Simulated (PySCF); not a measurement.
## Frequency calculation, with input and output: GeH2S

- system: GeH2S
- method: RKS PBE0-D4/def2-TZVP, density fitting (PySCF 2.14.0)

The geometry comes from this level: PBE0-D4/def2-TZVP.

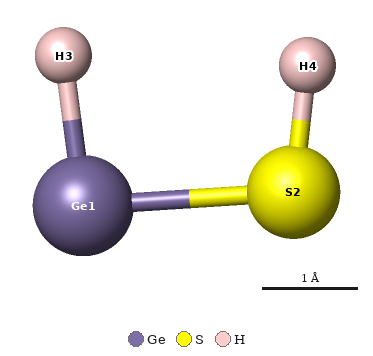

The structure as given in the input (ball-and-stick view, seen on its broad side; atoms are numbered from 1 in the order of the input). Sticks mark near contacts.

## Results in brief

| quantity | value |
| --- | --- |
| outcome | converged |
| total energy | −67375.6144 eV |
| hardware | 4 threads of Arm Neoverse N1, 23 GiB of memory available, shared host |
| wall time | 45 s (CPU time 2.5 min) |
| peak memory | 1.3 GiB |

## The input
```python
import json, numpy as np
from pyscf import gto, scf, dft, mp, cc
EV, BOHR = 27.211386245988, 0.529177210903
mol = gto.M(atom="""
Ge 0.145565 -1.183817 -0.693155
S 1.344618 -0.748216 1.129782
H -1.246469 -0.890748 0.027931
H 0.362908 -0.451066 1.995576
""", basis="def2-tzvp", charge=0, spin=0, max_memory=7225, verbose=0)
def mean_field(mol, dm=None):
    mf = dft.RKS(mol, xc="pbe0").density_fit()
    mf.conv_tol = 1e-9; mf.grids.level = 4
    mf.kernel(dm0=dm)
    if not mf.converged: mf = mf.newton().run(mf.mo_coeff, mf.mo_occ)
    assert mf.converged
    return mf
def d4(mol):
    from pyscf.dispersion.dftd4 import DFTD4Dispersion
    real = gto.M(atom=[(mol.atom_pure_symbol(i), mol.atom_coord(i)) for i in range(4)], unit='B', charge=mol.charge, spin=None, basis='def2-svp', verbose=0)
    r = DFTD4Dispersion(real, xc="pbe0", atm=True).get_dispersion(grad=True); return r["energy"], r["gradient"]
def energy_and_gradient(mol, dm=None):
    mf = mean_field(mol, dm); e, g = d4(mol)
    return mf, (mf.e_tot + e) * EV, (mf.nuc_grad_method().kernel()[:4] + g) * EV / BOHR
out = {}
from pyscf.hessian import thermo
mf = mean_field(mol); n = mol.natm; h = mf.Hessian().kernel(); x0 = mol.atom_coords()
for i in range(n):
    for a in range(3):
        g = []
        for s in (1, -1):
            x = x0.copy(); x[i, a] += s * 0.005; g.append(d4(mol.set_geom_(x, unit='B', inplace=False))[1])
        h[i, :, a, :] += (g[0] - g[1]) / 0.01
w = thermo.harmonic_analysis(mol, h, imaginary_freq=False)['freq_wavenumber']; r = w[w > 0] * 1.239842e-4; T = [298.15, 498.15, 698.15, 898.15]
print("Vibrations: " + " ".join(f"{a:.2f}" for a in w) + f" cm⁻¹, zero-point energy {r.sum() / 2:.6f} eV")
A = [r.sum() / 2 + 8.617333e-5 * t * np.log(1 - np.exp(-r / 8.617333e-5 / t)).sum() for t in T]
out.update(energy=(mf.e_tot + d4(mol)[0]) * EV, converged=True, hessian=(h.transpose(0, 2, 1, 3).reshape(3 * n, -1) * EV / BOHR**2).round(5).tolist(), temperatures=T, free_energy=A)
out['s2'] = mf.spin_square()[0]; out['nelec'] = mol.nelec
print(f"Total energy {out['energy']:.6f} eV, <S^2> {out['s2']:.4f}")
json.dump(out, open("out.json", "w"), default=float)
```

Launched with:
```bash
OMP_NUM_THREADS=4 python run.py
```

## Output
```
Vibrations: 390.58 514.78 626.24 743.56 1914.83 2717.57 cm⁻¹, zero-point energy 0.428214 eV
Total energy -67375.614421 eV, <S^2> 0.0000
```

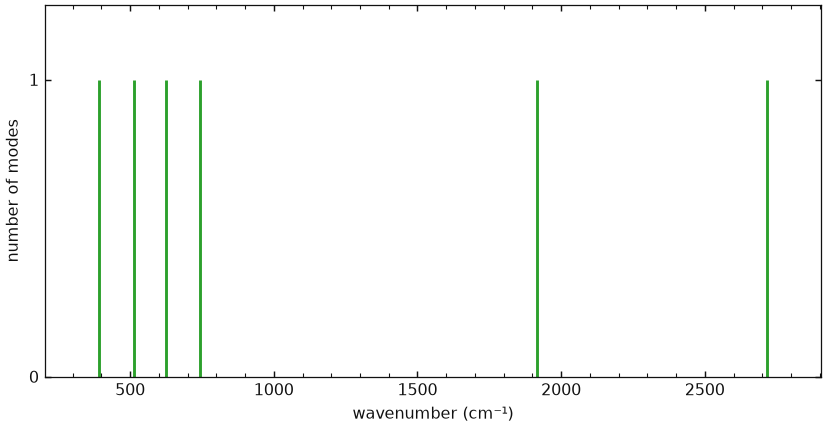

Harmonic vibrational wavenumbers from the force constants; neighbouring modes closer than 11 cm⁻¹ are counted in one stick. 6 modes from 391 to 2718 cm⁻¹, none imaginary.
